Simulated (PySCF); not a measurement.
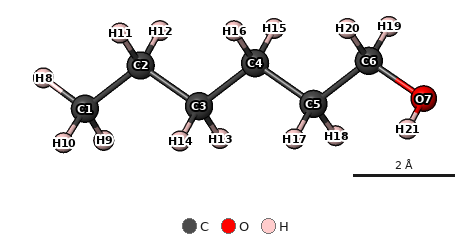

*The structure (ball-and-stick view, seen at a tilt; atoms are numbered from 1 in the order of the input).*

Bond lengths as drawn: C–C 1.52 Å, C–H 1.10 to 1.11 Å, C–O 1.40 Å and H–O 0.96 Å.

**NMR shielding calculation of C$_{6}$H$_{14}$O**

System: C$_{6}$H$_{14}$O, SMILES CCCCCCO.
Method: GIAO WP04/pcSseg-1 NMR shielding, non-relativistic, IEF-PCM chloroform (PySCF 2.14.0).

The geometry comes from this level: PBE0-D3(BJ)/def2-SVP. Figures and captions count atoms from 1; the log counts them from 0 in places.

Input:
```
{"job": {"xc": "WP04", "basis": "pcSseg-1", "solvent": "chloroform", "kind": "nmr", "pop": true}, "charge": 0, "multiplicity": 1}
C     -3.413935     0.181485    -0.094111
C     -2.067686    -0.109307    -0.737409
C     -0.888964     0.102470     0.202432
C      0.462610    -0.185764    -0.434686
C      1.639945     0.026607     0.504293
C      2.988783    -0.245216    -0.140658
O      4.064711    -0.104157     0.747330
H     -4.245189     0.019300    -0.797181
H     -3.586939    -0.466455     0.780499
H     -3.472690     1.225198     0.255312
H     -1.936995     0.528277    -1.630036
H     -2.050647    -1.149177    -1.109868
H     -1.014904    -0.535626     1.096282
H     -0.902644     1.143017     0.576038
H      0.475275    -1.226797    -0.806181
H      0.585917     0.451346    -1.329809
H      1.625280     1.067817     0.879934
H      1.542766    -0.620156     1.393435
H      3.021956    -1.285782    -0.503750
H      3.107242     0.399386    -1.037077
H      4.057185     0.800476     1.077050
```

The first line tells a small driver script what to run in PySCF; the rest is the geometry in Å.

Machine: 1 CPU thread, shared host.

Launched with:
```bash
OMP_NUM_THREADS=1 python <driver script> task.json out
```

Output:
```
coarse grid: 16288 points
cycle   1  E = -319.7831754808  dE =  3.767e-01  |g| = 1.051e+00  |ddm| = 3.899e+00
cycle   2  E = -319.5800319593  dE =  2.031e-01  |g| = 1.456e+00  |ddm| = 1.948e+00
cycle   3  E = -320.0068914072  dE = -4.269e-01  |g| = 1.410e-01  |ddm| = 1.300e+00
cycle   4  E = -320.0101834905  dE = -3.292e-03  |g| = 5.484e-02  |ddm| = 1.313e-01
cycle   5  E = -320.0108900829  dE = -7.066e-04  |g| = 5.444e-03  |ddm| = 4.647e-02
cycle   6  E = -320.0108957988  dE = -5.716e-06  |g| = 1.891e-03  |ddm| = 5.427e-03
final grid: 153664 points
cycle   7  E = -320.0896020347  dE = -8.261e-05  |g| = 1.100e-02  |ddm| = 3.894e-02
cycle   8  E = -320.0895780126  dE =  2.402e-05  |g| = 1.511e-02  |ddm| = 2.030e-02
cycle   9  E = -320.0896314362  dE = -5.342e-05  |g| = 1.368e-03  |ddm| = 1.197e-02
cycle  10  E = -320.0896317629  dE = -3.267e-07  |g| = 2.198e-04  |ddm| = 1.055e-03
cycle  11  E = -320.0896317716  dE = -8.738e-09  |g| = 5.476e-05  |ddm| = 1.711e-04
cycle  12  E = -320.0896317723  dE = -6.381e-10  |g| = 2.008e-05  |ddm| = 5.477e-05
```

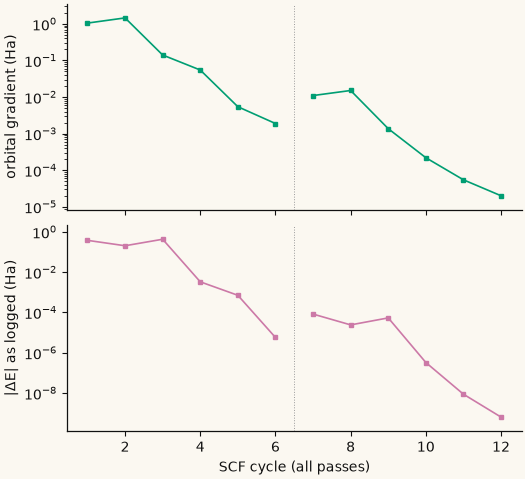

*Convergence of the self-consistent field: orbital gradient and size of the energy change against the SCF cycle. The dotted line marks the change from a coarse to the final integration grid.*

The first 6 cycles use a coarse grid, the final grid takes over at cycle 7, and the field converges after 12 cycles in all.

```
converged SCF energy = -320.0896317723

GIAO shielding tensors (ppm)
atom      isotropic    diamagn.    paramagn.     s11        s22        s33       span
  0 C      154.726     244.442     -89.717    143.766    148.096    172.315     28.548
  1 C      143.918     248.909    -104.991    131.480    141.580    158.695     27.215
  2 C      136.309     253.061    -116.752    117.418    132.439    159.068     41.650
  3 C      142.450     253.724    -111.274    127.321    140.694    159.334     32.013
  4 C      133.717     250.601    -116.884    110.052    132.748    158.351     48.299
  5 C      104.400     247.922    -143.523     71.687     94.493    147.019     75.332
  6 O      286.078     386.711    -100.633    249.340    287.475    321.420     72.081
  7 H       30.448      25.177       5.272     26.350     27.833     37.162     10.812
  8 H       30.660      28.896       1.763     26.885     29.069     36.025      9.140
  9 H       30.671      28.968       1.702     26.890     29.096     36.026      9.136
 10 H       30.433      32.560      -2.127     25.865     30.712     34.723      8.858
 11 H       30.416      32.470      -2.055     25.826     30.683     34.739      8.913
 12 H       30.467      35.857      -5.390     26.054     31.638     33.709      7.655
 13 H       30.525      35.999      -5.475     26.085     31.702     33.786      7.701
 14 H       30.592      35.687      -5.096     25.908     31.608     34.258      8.350
 15 H       30.611      35.827      -5.217     25.990     31.701     34.140      8.151
 16 H       30.375      34.579      -4.203     26.554     31.097     33.475      6.922
 17 H       30.106      33.649      -3.543     26.426     30.690     33.203      6.776
 18 H       28.271      29.845      -1.573     23.806     29.827     31.181      7.375
 19 H       28.053      30.651      -2.599     23.178     29.640     31.340      8.162
 20 H       30.964      29.931       1.033     22.473     28.696     41.723     19.249
```

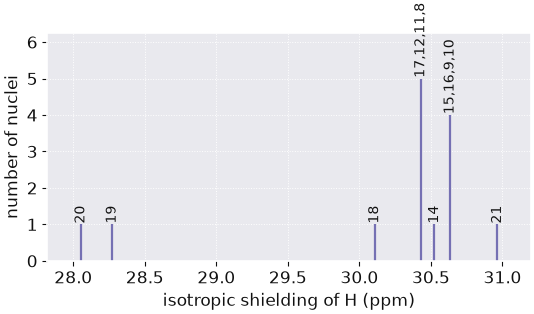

*Isotropic shieldings of the hydrogen nuclei in this fixed geometry, labelled by atom number; shielding grows to the right, so chemical shift grows to the left.*

The least shielded is H20 (28.1 ppm), the most shielded H21 (31.0 ppm).

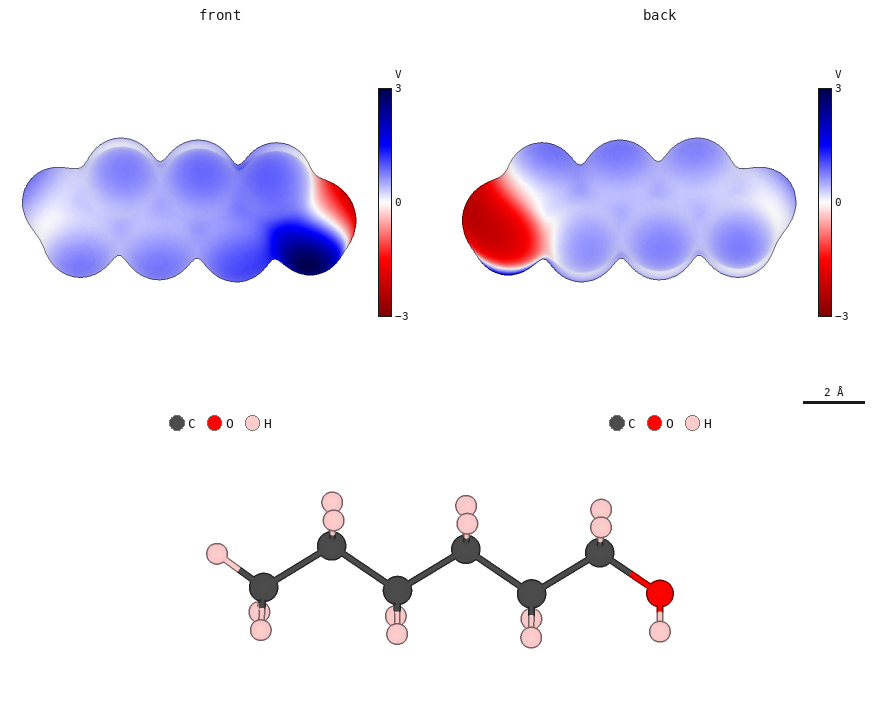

*The molecular electrostatic potential painted on the density surface at 0.004 e/bohr³, seen face on and from behind; red is negative and blue positive. The bare structure is drawn below in the same view.*

Its dipole moment is 2.05 D.

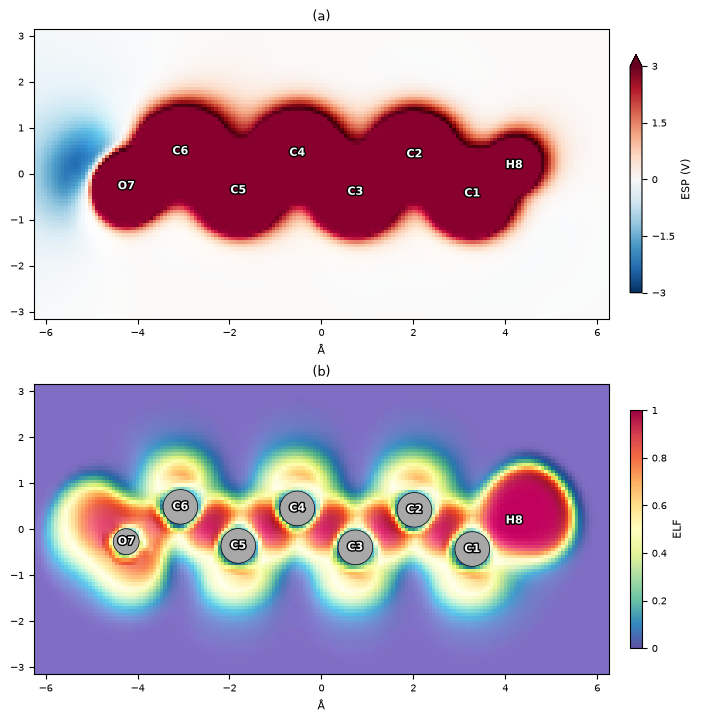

*(a) molecular electrostatic potential; (b) electron localisation function on the plane of atoms C2, C3 and C4. Grey discs, where drawn, cover atomic cores.*

The section cuts through C, O and H sites. C–H (1.10 Å): the ELF climbs to about 1 towards the hydrogen, as it does in any bond to H; a covalent bond by its length.

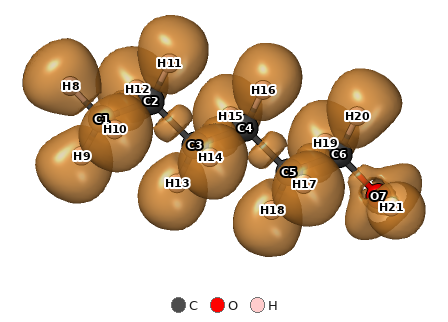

*Isosurface of the ELF at 0.75 (orange), seen at a tilt. Core shells and regions of very low density are left out.*

Values along the shortest contacts: C–C (1.52 Å): the ELF peaks at about 0.95 between the atoms, which marks a shared electron pair.

Key numbers:

```tsv
quantity	value
outcome	converged
total energy	−320.089632 hartree
HOMO	−8.82 eV
LUMO	0.09 eV
dipole moment	2.05 D
isotropic shielding, C	104.4 to 154.7 ppm
isotropic shielding, O	286.1 ppm
isotropic shielding, H	28.1 to 31.0 ppm
wall time	41 s
peak memory	1.1 GiB
```

Hardware: one thread of Intel Xeon at 2.6 GHz. The machine was shared with other jobs.
